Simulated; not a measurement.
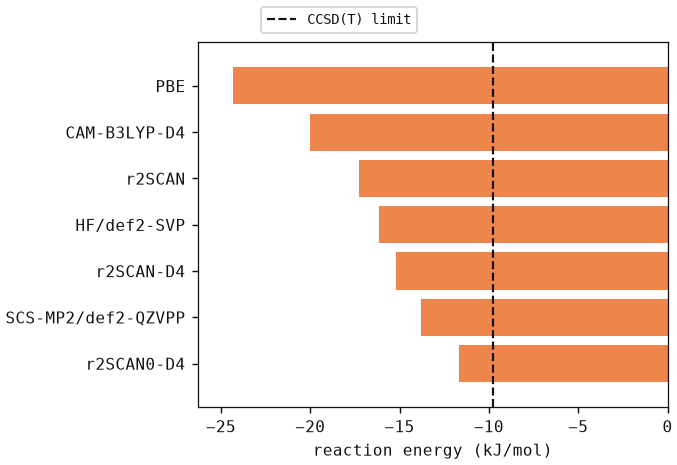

Electronic reaction energy of GaSiH₅O₄ (O[Si](O)(O)[O][GaH2]) + HF (F) → SiH₃O₃F (O[Si](O)(O)F) + GaH₃O ([OH][GaH2]) (SMILES in brackets) at several levels (functionals in def2-TZVPP unless a basis is named), isolated molecules at PBE0-D4 triple-zeta geometries, minima by their frequencies, no zero-point or thermal terms. The line is frozen-core CCSD(T) at the basis limit (MP2 extrapolated from triple and quadruple zeta, plus CCSD(T) less MP2 in a smaller set). No dispersion term is added to PBE and r2SCAN. The distance of HF/def2-SVP and SCS-MP2/def2-QZVPP to the limit includes basis error.

### Which level comes closest to the line (CCSD(T) limit), and which misses most?

Closest r2SCAN0-D4 (−11.7 kJ/mol), against −9.8 kJ/mol; farthest PBE (−24.3 kJ/mol).

### What do zero-point energy and temperature add?

Zero-point change 1.2 kJ/mol; at 298.15 K and 1 bar the CCSD(T) limit plus thermal terms gives an enthalpy of reaction of −10.0 and a free energy of −20.4 kJ/mol (harmonic PBE0-D4 modes, ideal gas).

Caveats: no scalar relativity up to krypton; outer-core shells are correlated without core-valence functions, which makes the correlated values less sure; one conformer of each flexible molecule.
